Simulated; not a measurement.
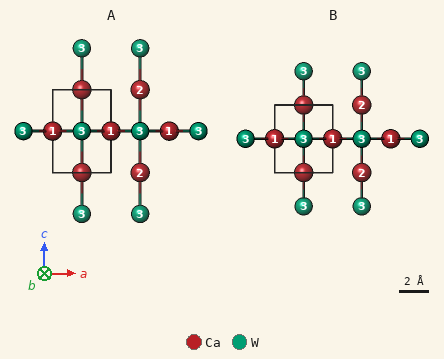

Two geometries of a crystal of Ca$_{2}$W (a generated structure, set up in P4/mmm) (coarse preliminary run), drawn at one scale. One is the start of a relaxation, the other its converged end. The picture is a ball-and-stick view of the cell of the calculation, repeated 2 × 1 × 1 with one cell outlined, seen along the b axis.

These are results of DFT PBE, scalar-relativistic, plane waves, PAW, not measurements. (plane-wave cutoff 420 eV; k-point mesh 4 × 4 × 4; occupations gaussian; smearing width 0.1 eV; no spin polarisation; cell and atoms relaxed; force threshold 0.04 eV/Å; at most 70 steps)

Question: Which of the two is the end point?

Answer: Structure A is the relaxed one. Over 6 accepted moves (8 points after the start) the energy falls by 394 meV per atom. All forces vanish by symmetry, so only the cell relaxes. The pressure goes from 11.48 to 0.05 GPa. At 2 points the geometry stayed and the basis and grid were re-selected for the new cell (energy shift of 5.7 meV per atom at most each time). The atoms keep their places relative to the cell (all moves are under 0.005 Å). The drawn cell changes as follows: a = b 4.065 → 4.085 Å (+0.5 %), c 4.727 → 5.798 Å (+22.6 %); the volume changes by +23.8 %. Among the contacts that change: Ca2–W3 2.364 → 2.899 Å, Ca1–W3 2.874 → 2.888 Å. The space group stays P4/mmm (No. 123). Cost: 19 s on 1 thread of Arm Neoverse V2, with other jobs on the host, peak memory 0.42 GiB.

Limits of the set-up: the k-point mesh is coarse for a cell with partly filled bands.
